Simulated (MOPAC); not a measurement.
Geometry relaxation of SiH2BrO2 (part 1 of 2)

- system: SiH2BrO2, multiplicity 2, SMILES O[Si](O)Br
- method: PM6-D3H4X, ROHF, dispersion D3H4X, in an applied electric field (MOPAC 23.2.5)

The geometry comes from this level: GFN2-xTB.

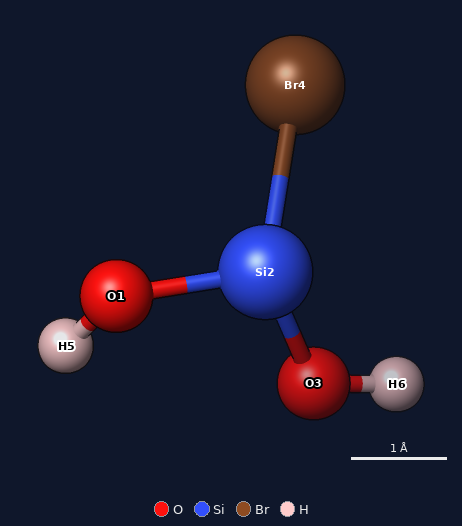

**Figure 1.** The structure as given in the input (ball-and-stick view, seen at a tilt; atoms are numbered from 1 in the order of the input).

Input file (run.py)
```python
from ase.calculators.mopac import MOPAC
from ase.optimize import BFGS
from ase import Atoms

molecule = Atoms(
    ['O', 'Si', 'O', 'Br', 'H', 'H'],
    positions=[
        [-0.441370, 1.390060, -0.578900],
        [0.570570, 0.165690, -0.333910],
        [0.301130, -0.371880, 1.179830],
        [0.099950, -1.529350, -1.741670],
        [-1.233930, 1.507720, -0.051760],
        [0.703640, -1.162230, 1.526410],
    ],
)
pm = MOPAC(label="job", method="PM6-D3H4X", task="1SCF GRADIENTS RHF OPEN(1,1) FIELD=(-0.2,0.1,1.5) THREADS=1 AUX(PRECISION=6) DOUBLET")
molecule.calc = pm
opt = BFGS(molecule, trajectory="opt.traj")
done = opt.run(fmax=0.05, steps=80)
print("converged:", done)
e = molecule.get_potential_energy()
print("energy / eV: %.6f" % e)
print("forces (eV/A):")
for sym, f in zip(molecule.get_chemical_symbols(), molecule.get_forces()):
    print(f"{sym:2s} {f[0]:10.5f} {f[1]:10.5f} {f[2]:10.5f}")
print("dipole (e A):", molecule.get_dipole_moment().round(4))
print("final positions (A):")
for atom in molecule:
    print(f"{atom.symbol:2s} {atom.x:11.6f} {atom.y:11.6f} {atom.z:11.6f}")
```

Launch command:
```bash
export ASE_MOPAC_COMMAND="mopac PREFIX.mop > /dev/null 2>&1"
python run.py
```

What the program printed
```
Step          Energy          fmax
BFGS:    0        -5.287022        4.431282
BFGS:    1        -5.698320        2.916557
BFGS:    2        -6.026850        1.194350
BFGS:    3        -6.088237        1.115265
BFGS:    4        -6.343991        1.603546
BFGS:    5        -6.466404        1.910361
BFGS:    6        -6.714433        2.407130
BFGS:    7        -6.843893        0.976454
BFGS:    8        -6.907394        0.806805
BFGS:    9        -6.988518        0.916486
BFGS:   10        -7.086673        1.007952
BFGS:   11        -7.152883        1.011204
BFGS:   12        -7.176595        0.717110
BFGS:   13        -7.205415        0.386151
BFGS:   14        -7.226798        0.420647
BFGS:   15        -7.238511        0.413206
BFGS:   16        -7.267253        0.469007
BFGS:   17        -7.289725        0.544351
BFGS:   18        -7.304981        0.473162
BFGS:   19        -7.311209        0.277666
BFGS:   20        -7.314394        0.163358
BFGS:   21        -7.317233        0.185886
BFGS:   22        -7.322143        0.257635
BFGS:   23        -7.327562        0.251031
BFGS:   24        -7.331080        0.159533
BFGS:   25        -7.332244        0.089769
BFGS:   26        -7.332687        0.087551
BFGS:   27        -7.333213        0.102912
BFGS:   28        -7.334120        0.130637
BFGS:   29        -7.335723        0.156596
BFGS:   30        -7.337761        0.129005
BFGS:   31        -7.338829        0.099096
BFGS:   32        -7.339350        0.087914
BFGS:   33        -7.339859        0.090837
BFGS:   34        -7.340245        0.107021
BFGS:   35        -7.341287        0.125089
BFGS:   36        -7.342580        0.144614
BFGS:   37        -7.343770        0.098188
BFGS:   38        -7.344384        0.065372
BFGS:   39        -7.344691        0.062269
BFGS:   40        -7.345035        0.067303
BFGS:   41        -7.345673        0.100739
BFGS:   42        -7.346632        0.108000
BFGS:   43        -7.347475        0.081739
BFGS:   44        -7.347996        0.093063
BFGS:   45        -7.348606        0.098107
BFGS:   46        -7.349929        0.123068
BFGS:   47        -7.353409        0.212083
BFGS:   48        -7.360070        0.341002
BFGS:   49        -7.367121        0.305084
BFGS:   50        -7.378469        0.192422
BFGS:   51        -7.380447        0.298228
BFGS:   52        -7.386120        0.103458
BFGS:   53        -7.388089        0.080312
BFGS:   54        -7.389697        0.181801
BFGS:   55        -7.391035        0.102906
BFGS:   56        -7.391813        0.124731
BFGS:   57        -7.392636        0.044090
converged: True
energy / eV: -7.392636
forces (eV/A):
O    -0.00260    0.03195    0.00732
Si    0.01843   -0.04003    0.00144
O     0.02179    0.00339   -0.02431
Br   -0.03241    0.01464    0.00200
H     0.01489   -0.02881   -0.00650
H    -0.02010    0.01886    0.02005
dipole (e A): [ 0.2307 -0.0864 -1.448 ]
final positions (A):
O    -0.856849    1.205515    0.471065
Si    0.077513    0.011512   -0.229811
O     0.590433   -1.110658    0.927167
Br    0.463154   -0.126933   -2.107867
H    -1.340094    1.925360    0.144035
H     1.065843   -1.904777    0.795410
```

Trajectory as extended XYZ (Å, eV, eV/Å), 58 frames, from step=0 to step=57
```
6
Properties=species:S:1:pos:R:3:forces:R:3 step=0 energy=-5.28702
O    -0.4414    1.3901   -0.5789   -0.7170   0.4414   1.1062
Si    0.5706    0.1657   -0.3339   -0.2853  -1.7100  -4.0781
O     0.3011   -0.3719    1.1798    0.4323  -1.1491   2.6466
Br    0.0999   -1.5293   -1.7417    0.8258   1.6582   1.1153
H    -1.2339    1.5077   -0.0518    0.0117   0.6484  -0.9202
H     0.7036   -1.1622    1.5264   -0.2674   0.1111   0.1301
6
Properties=species:S:1:pos:R:3:forces:R:3 step=1 energy=-5.69832
O    -0.4516    1.3964   -0.5631   -0.2357   0.0745   0.9870
Si    0.5665    0.1413   -0.3922   -0.6157  -1.6976  -2.2903
O     0.3073   -0.3883    1.2176    0.3204  -0.1095   1.0162
Br    0.1117   -1.5057   -1.7257    0.7536   1.3337   0.7399
H    -1.2338    1.5170   -0.0649   -0.2154   0.6777  -0.6820
H     0.6998   -1.1606    1.5283   -0.0071  -0.2787   0.2292
6
Properties=species:S:1:pos:R:3:forces:R:3 step=2 energy=-6.02685
O    -0.4633    1.4011   -0.5232    0.5809  -0.6932   0.7413
Si    0.5436    0.0736   -0.4919   -1.0562  -0.1930   0.5231
O     0.3206   -0.3976    1.2659    0.2328   0.6132  -0.6129
Br    0.1421   -1.4510   -1.6945    0.4690   0.0543  -0.4954
H    -1.2413    1.5438   -0.0932   -0.3981   0.6697  -0.3778
H     0.6983   -1.1699    1.5369    0.1716  -0.4509   0.2217
6
Properties=species:S:1:pos:R:3:forces:R:3 step=3 energy=-6.08824
O    -0.4569    1.3922   -0.5087    0.3043  -0.5170   0.7500
Si    0.5269    0.0649   -0.4968   -0.8432  -0.1986   0.7024
O     0.3254   -0.3918    1.2647    0.2881   0.3877  -0.5169
Br    0.1517   -1.4448   -1.6982    0.4316  -0.0951  -0.6268
H    -1.2472    1.5558   -0.1017   -0.2753   0.6757  -0.4346
H     0.7001   -1.1764    1.5407    0.0945  -0.2527   0.1259
6
Properties=species:S:1:pos:R:3:forces:R:3 step=4 energy=-6.34399
O    -0.4265    1.3358   -0.4033   -1.3708   0.5753   0.6009
Si    0.4187    0.0104   -0.4957    0.0584  -0.4178   0.9946
O     0.3643   -0.3604    1.2496    0.5366  -0.9528   0.3258
Br    0.2172   -1.4205   -1.7451    0.3364  -0.4393  -0.9689
H    -1.2824    1.6446   -0.1661    0.6678   0.5015  -0.6353
H     0.7086   -1.2098    1.5605   -0.2283   0.7331  -0.3172
6
Properties=species:S:1:pos:R:3:forces:R:3 step=5 energy=-6.46640
O    -0.4302    1.3151   -0.3415   -1.7175   0.7788   0.3052
Si    0.3626   -0.0250   -0.4844    0.1325  -0.3342   0.8839
O     0.3914   -0.3573    1.2471    0.5103  -1.2362   0.5830
Br    0.2561   -1.4116   -1.7806    0.3099  -0.3341  -0.9044
H    -1.2905    1.6964   -0.2075    0.9612   0.3219  -0.5398
H     0.7105   -1.2176    1.5668   -0.1964   0.8036  -0.3278
6
Properties=species:S:1:pos:R:3:forces:R:3 step=6 energy=-6.71443
O    -0.4757    1.2801   -0.1889   -2.0841   1.0924  -0.5073
Si    0.2224   -0.1181   -0.4417    0.0570  -0.2046   0.1266
O     0.4672   -0.3742    1.2536    0.2709  -1.1134   0.6398
Br    0.3592   -1.3911   -1.8833    0.1313   0.3811  -0.1285
H    -1.2870    1.8273   -0.3175    1.5227  -0.4441  -0.1142
H     0.7138   -1.2241    1.5778    0.1023   0.2886  -0.0164
6
Properties=species:S:1:pos:R:3:forces:R:3 step=7 energy=-6.84389
O    -0.5211    1.2950   -0.1711   -0.8798  -0.1234  -0.4051
Si    0.2023   -0.1392   -0.4289   -0.2440   0.3551   0.0236
O     0.4849   -0.3970    1.2645    0.0244  -0.4614   0.1963
Br    0.3783   -1.3831   -1.9040    0.0722   0.5410   0.0779
H    -1.2597    1.8418   -0.3382    0.7410  -0.0201  -0.1890
H     0.7151   -1.2175    1.5778    0.2862  -0.2913   0.2964
6
Properties=species:S:1:pos:R:3:forces:R:3 step=8 energy=-6.90739
O    -0.5658    1.2898   -0.1391   -0.4367  -0.5238  -0.4312
Si    0.1591   -0.1612   -0.4163   -0.2401   0.4656   0.0406
O     0.5085   -0.4180    1.2739   -0.1459  -0.1233  -0.1546
Br    0.4096   -1.3630   -1.9310   -0.0215   0.6838   0.3077
H    -1.2338    1.8758   -0.3744    0.4695   0.0571  -0.1778
H     0.7225   -1.2234    1.5869    0.3747  -0.5593   0.4151
6
Properties=species:S:1:pos:R:3:forces:R:3 step=9 energy=-6.98852
O    -0.6286    1.2754   -0.1206    0.0216  -0.8328  -0.3582
Si    0.1136   -0.1709   -0.3998   -0.1023   0.3107   0.1065
O     0.5284   -0.4464    1.2806   -0.2786   0.0406  -0.3891
Br    0.4390   -1.3263   -1.9507   -0.1153   0.7645   0.4921
H    -1.1914    1.9090   -0.4148    0.0897   0.3004  -0.2240
H     0.7390   -1.2409    1.6054    0.3849  -0.5835   0.3727
6
Properties=species:S:1:pos:R:3:forces:R:3 step=10 energy=-7.08667
O    -0.7268    1.2373   -0.0975    0.0466  -0.3096  -0.4477
Si    0.0424   -0.1842   -0.3742    0.2559  -0.1244   0.3065
O     0.5543   -0.4924    1.2854   -0.4307   0.0377  -0.5617
Br    0.4827   -1.2520   -1.9702   -0.2447   0.7506   0.6267
H    -1.1243    1.9693   -0.4840    0.0606  -0.0009  -0.0608
H     0.7717   -1.2779    1.6405    0.3123  -0.3533   0.1370
6
Properties=species:S:1:pos:R:3:forces:R:3 step=11 energy=-7.15288
O    -0.8173    1.2088   -0.1540    0.5537  -0.6324   0.0386
Si    0.0394   -0.1522   -0.3506    0.2255  -0.5091   0.6266
O     0.5399   -0.5401    1.2787   -0.2911  -0.2459  -0.2119
Br    0.4761   -1.1737   -1.9383   -0.0989   0.4130   0.1686
H    -1.0481    1.9733   -0.5092   -0.4945   0.8033  -0.3643
H     0.8100   -1.3161    1.6734    0.1052   0.1711  -0.2576
6
Properties=species:S:1:pos:R:3:forces:R:3 step=12 energy=-7.17659
O    -0.8567    1.1855   -0.1427    0.3115   0.3391  -0.2406
Si    0.0094   -0.1693   -0.3279    0.2886  -0.4823   0.4453
O     0.5471   -0.5651    1.2757   -0.2913  -0.2989  -0.0989
Br    0.4954   -1.1309   -1.9441   -0.1462   0.3846   0.2185
H    -1.0224    2.0110   -0.5466   -0.2459  -0.1686  -0.0219
H     0.8274   -1.3312    1.6856    0.0832   0.2261  -0.3025
6
Properties=species:S:1:pos:R:3:forces:R:3 step=13 energy=-7.20542
O    -0.8250    1.1919   -0.1517    0.3399   0.0697  -0.1695
Si    0.0307   -0.1734   -0.3248   -0.0067  -0.1028   0.2334
O     0.5351   -0.5594    1.2722   -0.1989  -0.3004   0.0796
Br    0.4823   -1.1405   -1.9353   -0.0795   0.3061   0.0831
H    -1.0449    2.0009   -0.5331   -0.2035  -0.0583  -0.0909
H     0.8218   -1.3195    1.6726    0.1487   0.0856  -0.1358
6
Properties=species:S:1:pos:R:3:forces:R:3 step=14 energy=-7.22680
O    -0.8012    1.1902   -0.1712    0.2888   0.1016  -0.0937
Si    0.0476   -0.1764   -0.3108   -0.2889   0.2552   0.0003
O     0.5169   -0.5708    1.2700   -0.1076  -0.2703   0.3038
Br    0.4685   -1.1266   -1.9205    0.0253   0.1235  -0.1671
H    -1.0594    1.9968   -0.5303   -0.1379  -0.1272  -0.0964
H     0.8276   -1.3132    1.6627    0.2204  -0.0829   0.0530
6
Properties=species:S:1:pos:R:3:forces:R:3 step=15 energy=-7.23851
O    -0.7891    1.1903   -0.1839    0.2196   0.1816  -0.0409
Si    0.0503   -0.1741   -0.3018   -0.3104   0.2678  -0.0515
O     0.5056   -0.5834    1.2735   -0.1083  -0.1995   0.3120
Br    0.4626   -1.1133   -1.9152    0.0677   0.0434  -0.2473
H    -1.0655    1.9938   -0.5327   -0.1240  -0.1187  -0.1007
H     0.8361   -1.3132    1.6600    0.2554  -0.1746   0.1284
6
Properties=species:S:1:pos:R:3:forces:R:3 step=16 energy=-7.26725
O    -0.7612    1.1954   -0.2138    0.0043   0.4040   0.0847
Si    0.0436   -0.1669   -0.2767   -0.2043   0.1135  -0.1063
O     0.4759   -0.6240    1.2896   -0.1477  -0.0347   0.2165
Br    0.4539   -1.0717   -1.9102    0.1315  -0.0960  -0.2974
H    -1.0797    1.9883   -0.5480   -0.0824  -0.0864  -0.0987
H     0.8676   -1.3211    1.6591    0.2986  -0.3005   0.2013
6
Properties=species:S:1:pos:R:3:forces:R:3 step=17 energy=-7.28972
O    -0.7437    1.2072   -0.2319   -0.1564   0.4920   0.1726
Si    0.0252   -0.1642   -0.2550   -0.0279  -0.0682  -0.1014
O     0.4506   -0.6640    1.3088   -0.1607   0.0307   0.0879
Br    0.4549   -1.0307   -1.9151    0.1312  -0.1426  -0.1874
H    -1.0901    1.9876   -0.5708   -0.0291  -0.0660  -0.0869
H     0.9031   -1.3359    1.6640    0.2429  -0.2459   0.1153
6
Properties=species:S:1:pos:R:3:forces:R:3 step=18 energy=-7.30498
O    -0.7384    1.2239   -0.2332   -0.1987   0.3815   0.1971
Si    0.0024   -0.1684   -0.2423    0.1289  -0.1442  -0.0556
O     0.4345   -0.6937    1.3260   -0.1422   0.0288  -0.0449
Br    0.4643   -1.0011   -1.9264    0.0694  -0.0983   0.0106
H    -1.0961    1.9912   -0.5949    0.0221  -0.0672  -0.0680
H     0.9334   -1.3519    1.6707    0.1205  -0.1008  -0.0391
6
Properties=species:S:1:pos:R:3:forces:R:3 step=19 energy=-7.31121
O    -0.7433    1.2347   -0.2224   -0.1204   0.1797   0.1741
Si   -0.0068   -0.1743   -0.2440    0.1432  -0.0608   0.0046
O     0.4325   -0.6986    1.3310   -0.1285   0.0015  -0.1019
Br    0.4725   -0.9976   -1.9328    0.0175  -0.0347   0.1020
H    -1.0966    1.9940   -0.6046    0.0322  -0.0667  -0.0641
H     0.9416   -1.3582    1.6729    0.0560  -0.0190  -0.1147
6
Properties=species:S:1:pos:R:3:forces:R:3 step=20 energy=-7.31439
O    -0.7485    1.2415   -0.2122   -0.0320   0.0052   0.1601
Si   -0.0080   -0.1776   -0.2467    0.0881   0.0623   0.0245
O     0.4310   -0.6982    1.3307   -0.0882  -0.0518  -0.0765
Br    0.4769   -0.9995   -1.9341   -0.0047   0.0000   0.1161
H    -1.0958    1.9947   -0.6094    0.0253  -0.0536  -0.0715
H     0.9443   -1.3609    1.6717    0.0115   0.0379  -0.1526
6
Properties=species:S:1:pos:R:3:forces:R:3 step=21 energy=-7.31723
O    -0.7516    1.2473   -0.2023    0.0276  -0.1110   0.1438
Si   -0.0066   -0.1782   -0.2475    0.0247   0.1609   0.0214
O     0.4265   -0.6999    1.3293   -0.0376  -0.0998  -0.0240
Br    0.4796   -1.0004   -1.9325   -0.0127   0.0175   0.1019
H    -1.0956    1.9937   -0.6145    0.0203  -0.0415  -0.0740
H     0.9478   -1.3625    1.6675   -0.0223   0.0739  -0.1691
6
Properties=species:S:1:pos:R:3:forces:R:3 step=22 energy=-7.32214
O    -0.7556    1.2565   -0.1847    0.0810  -0.2101   0.1031
Si   -0.0033   -0.1750   -0.2458   -0.0576   0.2507   0.0151
O     0.4147   -0.7087    1.3271    0.0423  -0.1469   0.0583
Br    0.4830   -0.9981   -1.9267   -0.0160   0.0328   0.0606
H    -1.0953    1.9901   -0.6263    0.0151  -0.0283  -0.0633
H     0.9565   -1.3649    1.6564   -0.0648   0.1018  -0.1738
6
Properties=species:S:1:pos:R:3:forces:R:3 step=23 energy=-7.32756
O    -0.7598    1.2658   -0.1640    0.0800  -0.1921   0.0371
Si   -0.0001   -0.1663   -0.2401   -0.0966   0.2312   0.0154
O     0.3979   -0.7260    1.3259    0.1068  -0.1425   0.1165
Br    0.4863   -0.9904   -1.9175   -0.0141   0.0418   0.0125
H    -1.0940    1.9844   -0.6438    0.0132  -0.0271  -0.0273
H     0.9696   -1.3674    1.6395   -0.0892   0.0887  -0.1542
6
Properties=species:S:1:pos:R:3:forces:R:3 step=24 energy=-7.33108
O    -0.7627    1.2704   -0.1512    0.0304  -0.0736  -0.0142
Si    0.0013   -0.1561   -0.2327   -0.0623   0.0910   0.0265
O     0.3852   -0.7438    1.3268    0.1019  -0.0678   0.1023
Br    0.4878   -0.9805   -1.9096   -0.0095   0.0432  -0.0109
H    -1.0917    1.9791   -0.6580    0.0049  -0.0204   0.0105
H     0.9801   -1.3690    1.6246   -0.0653   0.0276  -0.1143
6
Properties=species:S:1:pos:R:3:forces:R:3 step=25 energy=-7.33224
O    -0.7635    1.2706   -0.1499   -0.0085   0.0097  -0.0201
Si    0.0001   -0.1515   -0.2275   -0.0166  -0.0153   0.0271
O     0.3816   -0.7531    1.3292    0.0581   0.0078   0.0548
Br    0.4877   -0.9732   -1.9069   -0.0069   0.0380  -0.0036
H    -1.0903    1.9773   -0.6635   -0.0033  -0.0105   0.0233
H     0.9844   -1.3701    1.6185   -0.0228  -0.0298  -0.0815
6
Properties=species:S:1:pos:R:3:forces:R:3 step=26 energy=-7.33269
O    -0.7638    1.2705   -0.1510   -0.0229   0.0360  -0.0128
Si   -0.0017   -0.1509   -0.2242    0.0015  -0.0428   0.0225
O     0.3812   -0.7574    1.3316    0.0289   0.0468   0.0228
Br    0.4877   -0.9679   -1.9064   -0.0056   0.0303   0.0049
H    -1.0899    1.9773   -0.6658   -0.0036  -0.0116   0.0276
H     0.9865   -1.3716    1.6159    0.0017  -0.0586  -0.0650
6
Properties=species:S:1:pos:R:3:forces:R:3 step=27 energy=-7.33321
O    -0.7649    1.2707   -0.1519   -0.0265   0.0409   0.0007
Si   -0.0040   -0.1512   -0.2207    0.0092  -0.0432   0.0147
O     0.3818   -0.7607    1.3347   -0.0022   0.0818  -0.0088
Br    0.4879   -0.9617   -1.9060   -0.0041   0.0197   0.0112
H    -1.0894    1.9775   -0.6678   -0.0049  -0.0117   0.0283
H     0.9886   -1.3746    1.6117    0.0285  -0.0875  -0.0461
6
Properties=species:S:1:pos:R:3:forces:R:3 step=28 energy=-7.33412
O    -0.7676    1.2719   -0.1510   -0.0200   0.0251   0.0209
Si   -0.0077   -0.1517   -0.2151    0.0096  -0.0194  -0.0001
O     0.3831   -0.7643    1.3398   -0.0327   0.1118  -0.0399
Br    0.4887   -0.9519   -1.9048   -0.0030   0.0051   0.0168
H    -1.0886    1.9773   -0.6710   -0.0095  -0.0068   0.0263
H     0.9922   -1.3814    1.6022    0.0556  -0.1158  -0.0239
```

The MOPAC run behind this (6 atoms in its input) took 6.3 s of wall time on one thread of AMD EPYC 7R43 (Zen 3). The host was shared, so the time is rough.
